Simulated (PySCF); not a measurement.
**C$_{4}$H$_{5}$F$_{2}$N (SMILES [H]/N=C1\CCC1(F)F): density, localisation and related maps**

Input

```
{"job": {"kind": "uv", "xc": "PBE0", "basis": "def2-SVPD", "nstates": 6, "ntriplets": 2}, "charge": 0, "multiplicity": 1}
N      1.567839     1.118482    -0.982654
C      0.685842     0.445308    -0.422889
C      0.422221    -0.992037    -0.014759
C     -0.939675    -0.560901     0.564310
C     -0.657892     0.890977     0.144432
F     -0.597806     1.783719     1.162571
F     -1.530582     1.410841    -0.752957
H      2.396985     0.612662    -1.286939
H      1.134399    -1.376193     0.713880
H      0.370504    -1.681380    -0.856039
H     -1.809329    -0.979388     0.064356
H     -1.041309    -0.672776     1.640662
```

Launched as:

```sh
OMP_NUM_THREADS=1 python probes_run.py task.json out
```

Geometry: GFN2-xTB.

Level of theory: PBE0/def2-SVPD, SCF density, gas phase (PySCF 2.14.0).

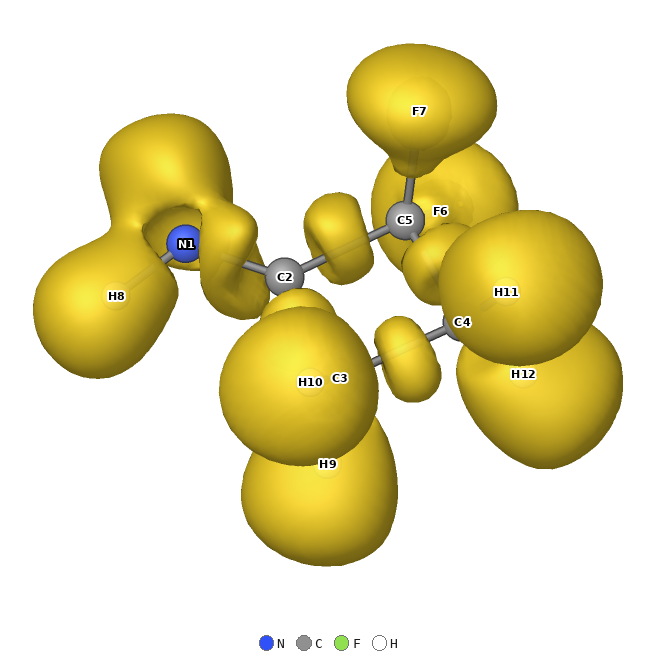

Figure 1. Isosurface of the ELF at 0.75 (yellow), seen at a tilt. Core shells and regions of very low density are left out.

Q: Identify the bonds, lone pairs and shells in this picture.

A: At this value the surface marks out four regions between bonded C–C atoms (shared pairs), four regions around hydrogen nuclei, two regions on F in which the atom's valence shell and bonds are merged and one joined region spread over several atoms (H, N), in which their bonds and any lone pairs are merged. Along the contacts the grid gives the following. C–N (1.24 Å): the ELF peaks at about 0.90 between the atoms: a multiple bond. C–F (1.36 Å): the ELF peaks at about 0.85 between the atoms; a shared but strongly polarised pair.

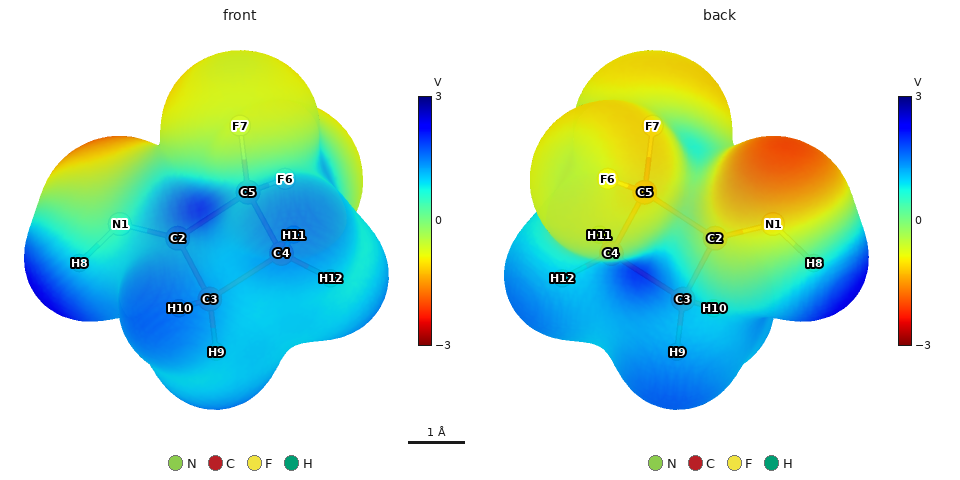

Figure 2. The molecular electrostatic potential painted on the density surface at 0.004 e/bohr³, seen from the front and from behind; red is negative and blue positive.

Q: Describe the electrostatic potential map.

A: The most negative region (about −2.0 V) lies over N1, the most positive (about +2.3 V) over H8. N1 is a likely acceptor of a hydrogen bond.

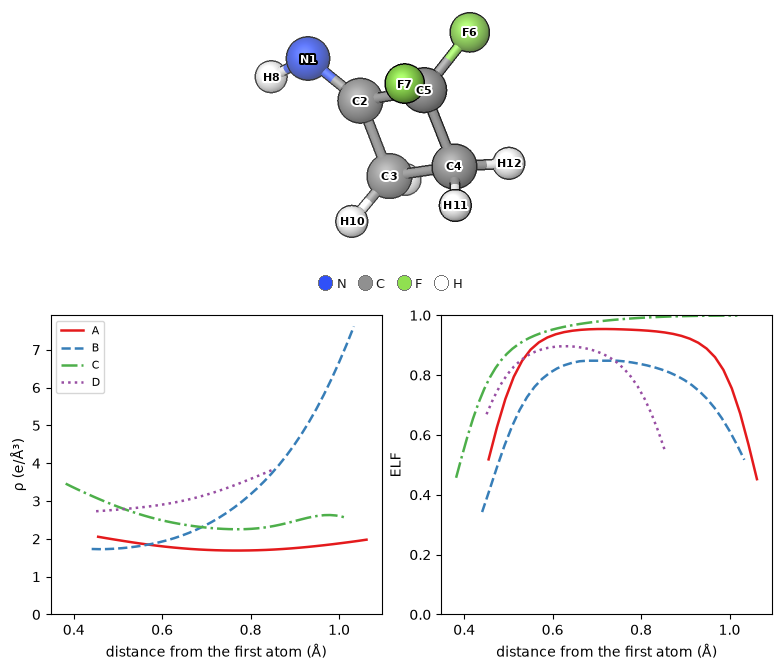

Figure 3. Total electron density and ELF along straight lines between neighbouring atoms. The curves leave out the atomic cores. The structure is drawn too.

Q: Which curve belongs to which contact (C–C, C–F, C–N and N–H)? The first atom named is at distance zero.

A: Curve A: C–C (1.52 Å): ρ at the midpoint is about 1.7 e/Å³; the ELF peaks at about 0.95 between the atoms; localised, covalent bonding. Curve B: C–F (1.36 Å): the density is about 2.2 e/Å³ at the midpoint, with its minimum of 1.7 e/Å³ about 0.5 Å from C; the ELF peaks at about 0.85 between the atoms, as expected for a polar covalent bond. Curve C: N–H (1.02 Å): the density is about 2.8 e/Å³ at the midpoint; the ELF climbs to about 1 towards the hydrogen, as it does in any bond to H: a covalent bond by its length. Curve D: C–N (1.24 Å): ρ at the midpoint is about 2.9 e/Å³; the ELF peaks at about 0.90 between the atoms (a short, multiple covalent bond).

Time and hardware: the TDDFT PBE0/def2-SVPD run behind this (12 atoms in its input) took 27 s (wall time) on one thread of Arm Neoverse V1, with a peak memory of 0.76 GiB. The host was shared with other jobs.
